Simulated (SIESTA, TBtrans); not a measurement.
# 3 layers of Ni in Cu(111), on the host's in-plane sites (relaxed at zero bias, lead layers held): electron transport, part 2 of 3

Which level of theory is enough for the transmission of 3 layers of Ni in Cu(111), on the host's in-plane sites (relaxed at zero bias, lead layers held)? The current runs along the third cell vector; the first and last atoms are layers of the leads.

SIESTA 5.4.2 and TBtrans 5.4.2; PBE, numerical atomic orbitals (DZP), PseudoDojo norm-conserving files converted to PSML; other levels are named step by step (the session's first sound run).

So far. Step 2 (Relaxation with the leads held): The path lists 11 of the run's 12 geometries; the energy of the last one is missing from the table. From the first geometry to the last the energy changes by -0.0729 eV. Step 3 (The electrode): SIESTA lists orbital radii in bohr. The longest on the lead's atoms, 6.29 bohr, is 3.33 Å, so two such orbitals overlap up to 6.66 Å; the nearest atoms of layers two apart are 8.54 Å apart.

In doubt: a PseudoDojo file used here is known to give poor structures and forces, which bears on pressures, cells, forces and phonons.

**4. The junction at zero bias, case PBE, DZP, periodic**

This step: PBE, numerical atomic orbitals (DZP), PseudoDojo norm-conserving files converted to PSML; periodic run of the junction (SIESTA 5.4.2).

System of this step: 3 layers of Ni in Cu(111), on the host's in-plane sites as built, then relaxed. The cell holds 15 atoms: 12 Cu and 3 Ni. Its edges and angles: a = 2.574 Å, b = 2.574 Å, c = 30.920 Å, α = 90.0°, β = 90.0°, γ = 60.0°. Regions: left electrode layer, 3 atoms (3 Cu); scattering region, 9 atoms (6 Cu and 3 Ni); right electrode layer, 3 atoms (3 Cu). The structure's axis is c.

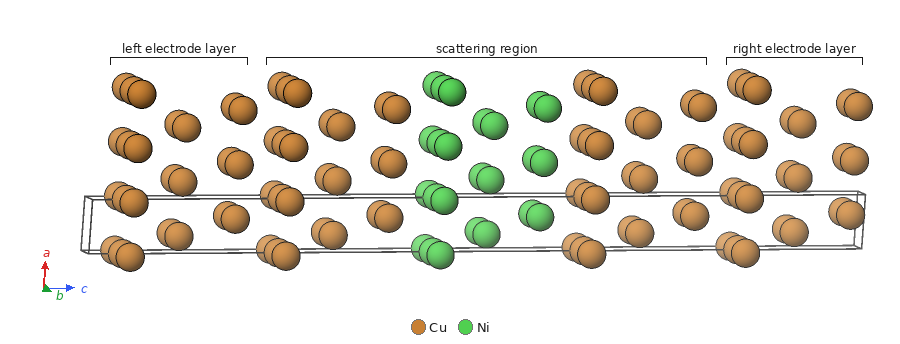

The cell of this step (copper orange, nickel green). 3×2×1 cells are drawn. Some periodic images of atoms are drawn too.

The junction runs as a periodic cell, and its Hamiltonian is saved for the transmission.

DEV.fdf

```
SystemLabel DEV
NumberOfAtoms 15
NumberOfSpecies 2
%block ChemicalSpeciesLabel
  1 29 Cu
  2 28 Ni
%endblock ChemicalSpeciesLabel
LatticeConstant 1.0 Ang
%block LatticeVectors
  2.573869 0.000000 0.000000
  1.286934 2.229036 0.000000
  0.000000 0.000000 30.920117
%endblock LatticeVectors
AtomicCoordinatesFormat Ang
%block AtomicCoordinatesAndAtomicSpecies
  0.000000 0.000000 1.050777 1
  1.286934 0.743012 3.152332 1
  2.573869 1.486024 5.253887 1
  0.000467 0.000270 7.282738 1
  1.288702 0.744031 9.322696 1
  2.572558 1.485267 11.394765 1
  -0.000481 -0.000278 13.465098 2
  1.286956 0.743024 15.457009 2
  2.573732 1.485944 17.447821 2
  -0.001113 -0.000635 19.512305 1
  1.287886 0.743561 21.586924 1
  2.572980 1.485511 23.632758 1
  0.000000 0.000000 25.666229 1
  1.286934 0.743012 27.767784 1
  2.573869 1.486024 29.869339 1
%endblock AtomicCoordinatesAndAtomicSpecies
%block DM.InitSpin
  7 0.70
  8 0.70
  9 0.70
%endblock DM.InitSpin
XC.Functional GGA
XC.Authors PBE
PAO.BasisSize DZP
PAO.EnergyShift 0.01 Ry
PAO.SplitNorm 0.15
Mesh.Cutoff 300 Ry
ElectronicTemperature 300 K
Spin polarized
MaxSCFIterations 200
SCF.MustConverge true
SCF.DM.Tolerance 0.0001
SCF.H.Tolerance 0.001 eV
SCF.Mixer.Method Pulay
SCF.Mixer.Weight 0.05
SCF.Mixer.History 10
WriteMullikenPop 1
%block kgrid.MonkhorstPack
  10 0 0 0.0
  0 10 0 0.0
  0 0 2 0.0
%endblock kgrid.MonkhorstPack
%block TS.Elecs
  Left
  Right
%endblock TS.Elecs
%block TS.Elec.Left
  HS ELEC.TSHS
  DM-init bulk
  chemical-potential Left
  semi-inf-direction -A3
  electrode-position 1
  bulk true
  Eta 0.0001 eV
  Out-of-core true
  tbt.Out-of-core false
%endblock TS.Elec.Left
%block TS.Elec.Right
  HS ELEC.TSHS
  DM-init bulk
  chemical-potential Right
  semi-inf-direction +A3
  electrode-position end -1
  bulk true
  Eta 0.0001 eV
  Out-of-core true
  tbt.Out-of-core false
%endblock TS.Elec.Right
%block TS.ChemPots
  Left
  Right
%endblock TS.ChemPots
%block TS.ChemPot.Left
  mu V/2
  contour.eq
    begin
      C-Left
      T-Left
    end
%endblock TS.ChemPot.Left
%block TS.Contour.C-Left
  part circle
  from -130.0 eV + V/2 to -10 kT + V/2
  points 40
  method g-legendre
%endblock TS.Contour.C-Left
%block TS.Contour.T-Left
  part tail
  from prev to inf
  points 10
  method g-fermi
%endblock TS.Contour.T-Left
%block TS.ChemPot.Right
  mu -V/2
  contour.eq
    begin
      C-Right
      T-Right
    end
%endblock TS.ChemPot.Right
%block TS.Contour.C-Right
  part circle
  from -130.0 eV - V/2 to -10 kT - V/2
  points 40
  method g-legendre
%endblock TS.Contour.C-Right
%block TS.Contour.T-Right
  part tail
  from prev to inf
  points 10
  method g-fermi
%endblock TS.Contour.T-Right
TS.Elecs.Neglect.Principal true
TS.Contours.Eq.Pole 2.5 eV
%block TS.Contours.nEq
  neq
%endblock TS.Contours.nEq
%block TS.Contour.nEq.neq
  part line
  from -|V|/2 - 5 kT to |V|/2 + 5 kT
  delta 0.02 eV
  method mid-rule
%endblock TS.Contour.nEq.neq
Diag.ParallelOverK true
SaveElectrostaticPotential true
DM.UseSaveDM true
SolutionMethod diagon
TS.HS.Save true
```

Run with:

```
OMP_NUM_THREADS=1 mpirun -n 4 siesta DEV.fdf > periodic.scf0.out
```

What it wrote:

```text
[set-up: chosen lines alone; mixer, timer, moment and ruler lines and repeats of a warning are left out throughout]
                           *  WELCOME TO SIESTA  *
reinit: Reading from file DEV.fdf
reinit: System Label: DEV
Semicore shell(s) with  8 electrons included in the valence for Cu
Semicore shell(s) with  8 electrons included in the valence for Ni
# WARNING: This information might be incomplete!
siesta: System type = bulk
initatomlists: Number of atoms, orbitals, and projectors:     15   285   270
redata: Spin configuration                          = collinear
redata: Mesh Cutoff                                 =   300.0000 Ry
redata: Max. number of SCF Iter                     =      200
Total number of electrons:   282.000000
siesta: k-grid: Number of k-points = 116
Attempting to read DM from file... Failed...
InitMesh: MESH = 24 x 24 x 324 = 186624
InitMesh: Mesh cutoff (required, used) =   300.000   303.466 Ry
[...]
iscf     Eharris(eV)        E_KS(eV)     FreeEng(eV)     dDmax    Ef(eV) dHmax(eV)
   scf:    1   -70137.689609   -73787.794579   -73787.864802  1.069554  3.307371453.444193
   scf:    2   239972.560439    22044.400049    22044.376842 11.564702  9.954692**********
   scf:    3   -83174.718335   -74958.317314   -74958.346834 11.772487  2.378476279.726225
   scf:    4   -74445.993197   -75309.452235   -75309.487617  0.622087  1.635950127.364865
   scf:    5   -75322.032321   -75363.510181   -75363.543220  0.077864  1.529038114.183261
   scf:    6   -73391.674148   -74975.765193   -74975.794944  0.432414  1.002469280.363489
   scf:    7   -75648.188339   -75367.377559   -75367.406950  0.118093  0.700056165.105996
   scf:    8   -73443.521820   -74585.948926   -74585.977421  0.257114  0.035583371.071367
   scf:    9   -75413.691135   -75038.667203   -75038.696595  0.120551 -0.351847275.886033
   scf:   10   -74116.981598   -74608.474430   -74608.502163  0.085550 -0.055236369.390750
   scf:   11   -75764.562115   -75279.733846   -75279.752417  0.125535 -0.642172211.505640
   scf:   12   -75694.797288   -75553.537702   -75553.558730  0.114725 -1.161971 74.842178
   scf:   13   -75568.853992   -75561.414335   -75561.435507  0.008476 -1.183301 66.804765
   scf:   14   -75603.922195   -75589.442686   -75589.462306  0.038054 -1.358482 23.775056
   scf:   15   -75594.143876   -75593.354329   -75593.372864  0.020796 -1.383183  2.730643
   scf:   16   -75593.213614   -75593.376122   -75593.394839  0.003506 -1.418223  2.333964
   scf:   17   -75593.095221   -75593.257732   -75593.276556  0.002753 -1.426299  4.678922
   scf:   18   -75593.206662   -75593.393527   -75593.412355  0.006439 -1.417184  2.168049
   scf:   19   -75593.407586   -75593.424320   -75593.443270  0.006804 -1.442746  0.548688
   scf:   20   -75593.422275   -75593.426794   -75593.445707  0.003065 -1.451865  0.567073
   scf:   21   -75593.431342   -75593.429864   -75593.448721  0.003278 -1.463350  0.111703
   scf:   22   -75593.431639   -75593.430841   -75593.449597  0.004108 -1.480205  0.066644
   scf:   23   -75593.432000   -75593.431497   -75593.450177  0.001643 -1.486247  0.130617
   scf:   24   -75593.432069   -75593.431887   -75593.450451  0.001319 -1.494172  0.187805
   scf:   25   -75593.432365   -75593.432215   -75593.450735  0.000509 -1.495871  0.077990
   scf:   26   -75593.432586   -75593.432414   -75593.450862  0.000792 -1.497684  0.045483
   scf:   27   -75593.432590   -75593.432504   -75593.450906  0.000329 -1.498656  0.046904
   scf:   28   -75593.432703   -75593.432605   -75593.450950  0.000429 -1.499267  0.038496
   scf:   29   -75593.432709   -75593.432658   -75593.450971  0.000252 -1.499397  0.031219
   scf:   30   -75593.432929   -75593.432795   -75593.451017  0.000734 -1.499935  0.025460
   scf:   31   -75593.432894   -75593.432844   -75593.451032  0.000226 -1.500571  0.022279
   scf:   32   -75593.432882   -75593.432863   -75593.451038  0.000077 -1.500798  0.024310
   scf:   33   -75593.432948   -75593.432905   -75593.451052  0.000190 -1.501031  0.012794
   scf:   34   -75593.432975   -75593.432940   -75593.451064  0.000224 -1.501133  0.008773
   scf:   35   -75593.432986   -75593.432962   -75593.451070  0.000170 -1.501288  0.005162
   scf:   36   -75593.432980   -75593.432971   -75593.451071  0.000057 -1.501364  0.003479
   scf:   37   -75593.432977   -75593.432974   -75593.451072  0.000040 -1.501405  0.003106
   scf:   38   -75593.433001   -75593.432987   -75593.451073  0.000115 -1.501483  0.002772
   scf:   39   -75593.432984   -75593.432986   -75593.451073  0.000029 -1.501417  0.001006
   scf:   40   -75593.432990   -75593.432988   -75593.451073  0.000035 -1.501372  0.001238
   scf:   41   -75593.432985   -75593.432986   -75593.451074  0.000011 -1.501304  0.001186
   scf:   42   -75593.432989   -75593.432988   -75593.451074  0.000026 -1.501327  0.001037
   scf:   43   -75593.432992   -75593.432990   -75593.451074  0.000071 -1.501349  0.001125
   scf:   44   -75593.432985   -75593.432987   -75593.451074  0.000014 -1.501365  0.000698
SCF Convergence by DM+H criterion
max |DM_out - DM_in|         :     0.0000141570
max |H_out - H_in|      (eV) :     0.0006984531
SCF cycle converged after 44 iterations
[...]
siesta: E_KS(eV) =           -75593.4330
[...]
Max    0.185606    constrained
[...]
siesta: Final energy (eV):
siesta:  Band Struct. =  -10399.557135
siesta:       Kinetic =   34851.329516
siesta:       Hartree =   22475.616921
siesta:         Edftu =       0.000000
siesta:       Eso     =       0.000000
siesta:    Ext. field =       0.000000
siesta:         Exch. =   -8887.435004
siesta:         Corr. =    -473.606155
siesta:     Bulk bias =       0.000000
siesta:   Exch.-corr. =   -9361.041159
siesta:  Ion-electron =  -80518.557374
siesta:       Ion-ion =  -43040.780890
siesta:       Ekinion =       0.000000
siesta: D3 dispersion =       0.000000
siesta:         Total =  -75593.432987
siesta:         Fermi =      -1.501365
siesta: Atomic forces (eV/Ang):
siesta:      1    0.000015    0.000009   -0.029087
siesta:      2   -0.000023   -0.000014   -0.000723
siesta:      3    0.000131    0.000077   -0.185606
siesta:      4    0.000126    0.000071    0.028555
siesta:      5   -0.001356   -0.000780    0.076068
siesta:      6    0.002045    0.001180    0.028228
siesta:      7    0.000121    0.000071    0.078780
siesta:      8   -0.000895   -0.000517   -0.008713
siesta:      9   -0.000736   -0.000414   -0.104786
siesta:     10    0.001729    0.000974    0.002366
siesta:     11   -0.000920   -0.000527   -0.066403
siesta:     12    0.001270    0.000733   -0.031516
siesta:     13   -0.000431   -0.000249    0.170692
siesta:     14    0.000043    0.000024    0.000168
siesta:     15    0.000013    0.000012    0.029308
siesta: ----------------------------------------
siesta:    Tot    0.001133    0.000649   -0.012669
[...]
WARNING: BASIS_ENTHALPY and BASIS_HARRIS_ENTHALPY files are deprecated. They will be removed in future releases.
[...]
Mulliken Atomic Populations:
Atom #   charge [q] valence [e]      Sz [e]  Species
     1     0.000275   18.999725   -0.003803  Cu
     2     0.003034   18.996966   -0.005724  Cu
     3    -0.000352   19.000352   -0.009210  Cu
     4    -0.004338   19.004338   -0.001213  Cu
     5     0.002155   18.997845   -0.000577  Cu
     6    -0.108976   19.108976   -0.032566  Cu
     7     0.111425   17.888575    0.554781  Ni
     8    -0.006295   18.006295    0.699832  Ni
     9     0.111823   17.888177    0.553135  Ni
    10    -0.110054   19.110054   -0.032420  Cu
    11     0.002744   18.997256   -0.000559  Cu
    12    -0.004154   19.004154   -0.001052  Cu
    13    -0.000409   19.000409   -0.009209  Cu
    14     0.002858   18.997142   -0.005833  Cu
    15     0.000263   18.999737   -0.003849  Cu
-------------------------------------------
 Total    -0.000000                1.701733
[...]
Job completed
Job completed
```

Run time: 2.8 min. Hardware: 4 MPI ranks of AMD EPYC 7R13 (Zen 3), shared host; peak memory 0.92 GiB.

This step gave:

```
free energy  : -75593.4511 eV
Fermi energy : -1.501 eV
orbitals     : 285
```

Mulliken moment by atom:

| atom | Mulliken moment (μB) |
| --- | --- |
| Cu1 | -0.004 |
| Cu2 | -0.005 |
| Cu3 | -0.009 |
| Cu4 | -0.001 |
| Cu5 | 0.000 |
| Cu6 | -0.033 |
| Ni7 | 0.555 |
| Ni8 | 0.700 |
| Ni9 | 0.553 |
| Cu10 | -0.032 |
| Cu11 | -0.001 |
| Cu12 | -0.001 |
| Cu13 | -0.009 |
| Cu14 | -0.005 |
| Cu15 | -0.004 |

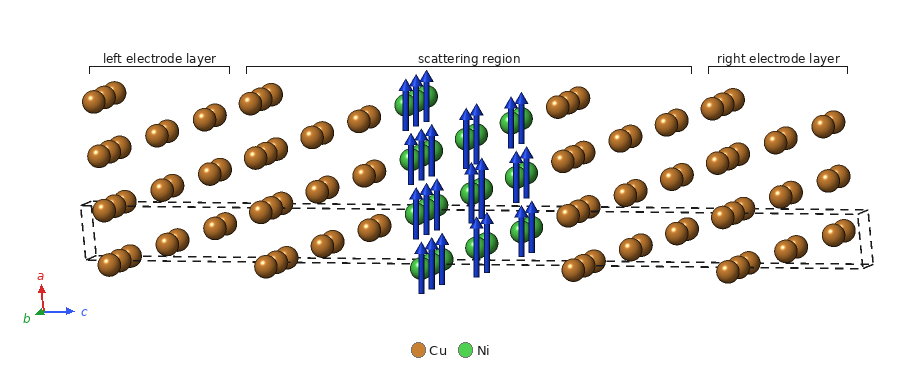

Mulliken moment as arrows, the longest 0.7 μB. Up and down stand for the sign. Arrows give size and sign along the axis of quantisation, drawn up and down the page. 3×2×1 cells are drawn. Some periodic images of atoms are drawn too.

This run is periodic; the leads' self-energies come in only at the next step.

**5. T(E) at 0 V, case PBE, DZP, periodic**

This step: PBE, numerical atomic orbitals (DZP), PseudoDojo norm-conserving files converted to PSML; Hamiltonian of the periodic cell between leads' self-energies (TBtrans 5.4.2).

T(E) comes from the Green function of the saved Hamiltonian with both leads attached, energy by energy.

TBT.fdf

```
TS.Voltage 0 eV
TBT.HS DEV.TSHS
%block TBT.k
  20 0 0 0.0
  0 20 0 0.0
  0 0 1 0.0
%endblock TBT.k
%block TBT.Contour.line
  from -1.02 eV to 1.02 eV
  delta 0.04 eV
  method mid-rule
%endblock TBT.Contour.line
TBT.T.Bulk true
TBT.DOS.Gf true
TBT.T.Eig 0
TBT.Elecs.Eta 0.0001 eV
%include DEV.fdf
```

Run with:

```
OMP_NUM_THREADS=1 mpirun -n 4 tbtrans TBT.fdf > periodic.tbt0.out
```

What it wrote:

```text
[set-up: chosen lines alone; mixer, timer, moment and ruler lines and repeats of a warning are left out throughout]
                           *  WELCOME TO TBtrans  *
reinit: Reading from file TBT.fdf
reinit: System Label: DEV
tbt: Number of transport k-points = 202
tbt: Electronic temperature (reference)             =  300.0000 K
tbt: No applied bias
tbt:           >> Electrodes <<
tbt: >> Left
tbt:   Chemical shift                               =    0.000000 eV
tbt:   Electronic temperature                       =  300.000000 K
tbt:   Electrode self-energy imaginary Eta          =  0.1000E-03 eV
tbt: >> Right
tbt:   Chemical shift                               =    0.000000 eV
tbt:   Electronic temperature                       =  300.000000 K
tbt:   Electrode self-energy imaginary Eta          =  0.1000E-03 eV
ts:              >> TBtrans contour <<
 Left principal cell is perfect!
 Right principal cell is perfect!
Region (9): [A]-device
  [ 4 -- 12 ]
  [ 1 -- 3 ]
  [ 4 -- 6 ]
  [ 13 -- 15 ]
  [ 10 -- 12 ]
Region (4): [TRI] device region
tbt: [memory] sum of electrode and sparse: 4.872 MB
tbt: Estimated file size of DEV.TBT_UP.nc: 11.329 MB
[...]
Currents (ensure entire Fermi function window):
Left -> Right, V [V] / I [A]:  0.00000     V /  0.00000     A
Left -> Right, V [V] / P [W]:  0.00000     V /  0.00000     W
[...]
tbt: Estimated file size of DEV.TBT_DN.nc: 11.329 MB
[...]
Currents (ensure entire Fermi function window):
Left -> Right, V [V] / I [A]:  0.00000     V /  0.00000     A
Left -> Right, V [V] / P [W]:  0.00000     V /  0.00000     W
```

It took 84 s on 4 MPI ranks; peak memory 0.28 GiB.

Numbers from this step:

```yaml
transmission_of_spin_up: 0.6321
transmission_of_spin_down: 0.5505
open_channels_spin_up: 0.8022
open_channels_spin_down: 0.8022
conductance: 0.5906 G₀
conductance_per_area: 7.98e14 S/m²
```

Each spin. Table of transmission by energy, zero at the Fermi level:

| energy (eV) | up | down |
| --- | --- | --- |
| -1.000 | 0.426 | 0.265 |
| -0.800 | 0.579 | 0.296 |
| -0.760 | 0.598 | 0.357 |
| -0.680 | 0.600 | 0.413 |
| -0.600 | 0.536 | 0.500 |
| -0.400 | 0.585 | 0.465 |
| -0.200 | 0.624 | 0.570 |
| -0.080 | 0.634 | 0.642 |
| 0.000 | 0.632 | 0.551 |
| 0.200 | 0.685 | 0.539 |
| 0.400 | 0.699 | 0.587 |
| 0.600 | 0.702 | 0.626 |
| 0.800 | 0.735 | 0.651 |
| 1.000 | 0.746 | 0.668 |

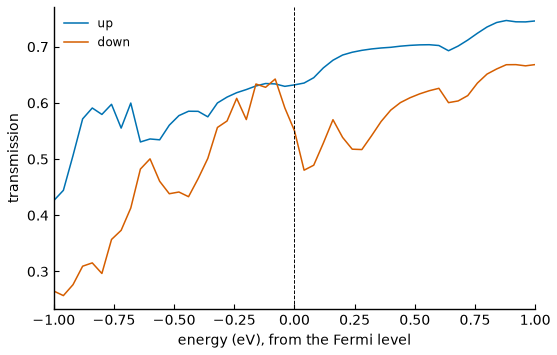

Transmission, plotted against energy.

At the mean Fermi level; k in fractions of b1, b2. Transmission by k, spin up, the first 40 of 202 rows:

| k1 | k2 | weight | t |
| --- | --- | --- | --- |
| -0.45 | -1.98e-17 | 0.005 | 0.7703 |
| -0.4 | 3.68e-18 | 0.005 | 0.9996 |
| -0.35 | -1.00e-17 | 0.005 | 0.9935 |
| -0.3 | -6.07e-18 | 0.005 | 0.9919 |
| -0.25 | -3.05e-18 | 0.005 | 0.985 |
| -0.2 | 1.84e-18 | 0.005 | 0.9904 |
| -0.15 | -3.04e-18 | 0.005 | 0.9801 |
| -0.1 | 9.21e-19 | 0.005 | 0.8727 |
| -0.05 | 4.61e-19 | 0.005 | 7.50e-9 |
| 0 | 0 | 0.0025 | 2.25e-11 |
| 0.5 | 6.10e-18 | 0.0025 | 0.993 |
| -0.45 | 0.05 | 0.005 | 0.9088 |
| -0.4 | 0.05 | 0.005 | 0.9997 |
| -0.35 | 0.05 | 0.005 | 0.9991 |
| -0.3 | 0.05 | 0.005 | 0.9924 |
| -0.25 | 0.05 | 0.005 | 0.989 |
| -0.2 | 0.05 | 0.005 | 0.9797 |
| -0.15 | 0.05 | 0.005 | 0.9982 |
| -0.1 | 0.05 | 0.005 | 0.9552 |
| -0.05 | 0.05 | 0.005 | 8.80e-8 |
| 0 | 0.05 | 0.005 | 7.50e-9 |
| 0.05 | 0.05 | 0.005 | 7.46e-9 |
| 0.1 | 0.05 | 0.005 | 8.79e-8 |
| 0.15 | 0.05 | 0.005 | 0.9554 |
| 0.2 | 0.05 | 0.005 | 0.9982 |
| 0.25 | 0.05 | 0.005 | 0.9798 |
| 0.3 | 0.05 | 0.005 | 0.989 |
| 0.35 | 0.05 | 0.005 | 0.9924 |
| 0.4 | 0.05 | 0.005 | 0.9991 |
| 0.45 | 0.05 | 0.005 | 0.9995 |
| 0.5 | 0.05 | 0.005 | 0.9086 |
| -0.45 | 0.1 | 0.005 | 0.1039 |
| -0.4 | 0.1 | 0.005 | 0.2674 |
| -0.35 | 0.1 | 0.005 | 0.8892 |
| -0.3 | 0.1 | 0.005 | 0.9996 |
| -0.25 | 0.1 | 0.005 | 0.9912 |
| -0.2 | 0.1 | 0.005 | 0.9844 |
| -0.15 | 0.1 | 0.005 | 0.9737 |
| -0.1 | 0.1 | 0.005 | 0.9993 |
| -0.05 | 0.1 | 0.005 | 0.9552 |

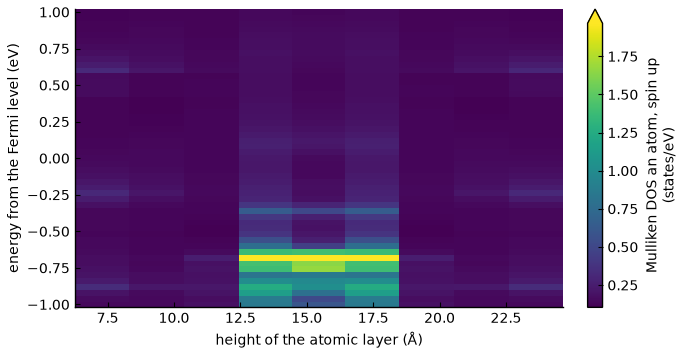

Mulliken DOS an atom, spin up over height of the atomic layer and energy from the Fermi level.

At the mean Fermi level; k in fractions of b1, b2. Transmission by k, spin down, the first 40 of 202 rows:

| k1 | k2 | weight | t |
| --- | --- | --- | --- |
| -0.45 | -1.98e-17 | 0.005 | 0.3732 |
| -0.4 | 3.68e-18 | 0.005 | 0.9235 |
| -0.35 | -1.00e-17 | 0.005 | 0.8972 |
| -0.3 | -6.07e-18 | 0.005 | 0.9297 |
| -0.25 | -3.05e-18 | 0.005 | 0.8915 |
| -0.2 | 1.84e-18 | 0.005 | 0.7937 |
| -0.15 | -3.04e-18 | 0.005 | 0.7894 |
| -0.1 | 9.21e-19 | 0.005 | 0.8603 |
| -0.05 | 4.61e-19 | 0.005 | 2.28e-11 |
| 0 | 0 | 0.0025 | 1.59e-11 |
| 0.5 | 6.10e-18 | 0.0025 | 0.6897 |
| -0.45 | 0.05 | 0.005 | 0.003128 |
| -0.4 | 0.05 | 0.005 | 0.9959 |
| -0.35 | 0.05 | 0.005 | 0.8755 |
| -0.3 | 0.05 | 0.005 | 0.9016 |
| -0.25 | 0.05 | 0.005 | 0.929 |
| -0.2 | 0.05 | 0.005 | 0.9138 |
| -0.15 | 0.05 | 0.005 | 0.9557 |
| -0.1 | 0.05 | 0.005 | 0.8952 |
| -0.05 | 0.05 | 0.005 | 8.50e-8 |
| 0 | 0.05 | 0.005 | 2.28e-11 |
| 0.05 | 0.05 | 0.005 | 2.29e-11 |
| 0.1 | 0.05 | 0.005 | 8.66e-8 |
| 0.15 | 0.05 | 0.005 | 0.8987 |
| 0.2 | 0.05 | 0.005 | 0.9549 |
| 0.25 | 0.05 | 0.005 | 0.9136 |
| 0.3 | 0.05 | 0.005 | 0.9289 |
| 0.35 | 0.05 | 0.005 | 0.8977 |
| 0.4 | 0.05 | 0.005 | 0.8139 |
| 0.45 | 0.05 | 0.005 | 0.9946 |
| 0.5 | 0.05 | 0.005 | 0.003485 |
| -0.45 | 0.1 | 0.005 | 0.344 |
| -0.4 | 0.1 | 0.005 | 0.03998 |
| -0.35 | 0.1 | 0.005 | 0.6901 |
| -0.3 | 0.1 | 0.005 | 0.6988 |
| -0.25 | 0.1 | 0.005 | 0.9843 |
| -0.2 | 0.1 | 0.005 | 0.9939 |
| -0.15 | 0.1 | 0.005 | 0.5061 |
| -0.1 | 0.1 | 0.005 | 0.02478 |
| -0.05 | 0.1 | 0.005 | 0.8951 |

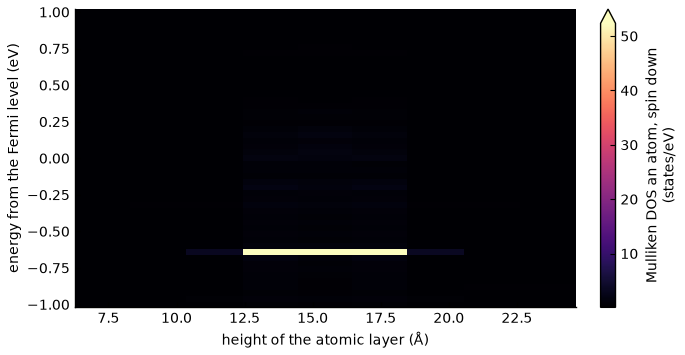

Mulliken DOS an atom, spin down over height of the atomic layer and energy from the Fermi level.

Each spin. The open channels of the lead, up = down by energy, zero at the Fermi level:

| energy (eV) | open channels of the lead, up = down |
| --- | --- |
| -1.000 | 0.617 |
| -0.800 | 0.682 |
| -0.600 | 0.712 |
| -0.400 | 0.727 |
| -0.200 | 0.802 |
| 0.000 | 0.802 |
| 0.200 | 0.787 |
| 0.400 | 0.787 |
| 0.600 | 0.877 |
| 0.800 | 0.847 |
| 1.000 | 0.832 |

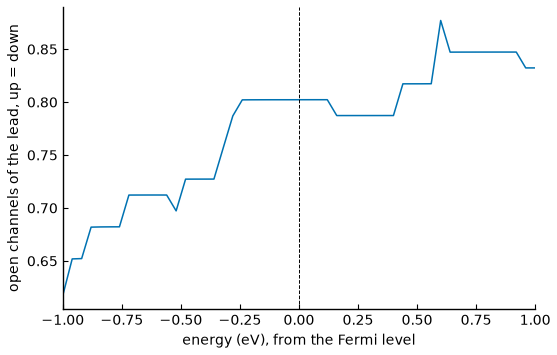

Open channels of the lead, up = down against energy.

The conductance is 0.591 G0. By hand: With G0 = 2e²/h = 77.48 µS, G = 0.591 × 77.48 µS = 45.8 µS, a resistance of 21.9 kΩ a cell. Per area that is a resistance of 0.00125 Ω µm².

[end of part 2 of 3]

[Logs are printed without paths, hosts, clocks, repeated set-up lines and the standing remarks that a program may print on its own settings, such as how far it seeks lower states.]

[Hosts, paths, dates, database ids (printed as entryN), source tags and the programs' standing remarks are cut or masked in the printed files.]

[The hand estimate by Mott's formula is printed only where it lies within 25 % of the full integral.]
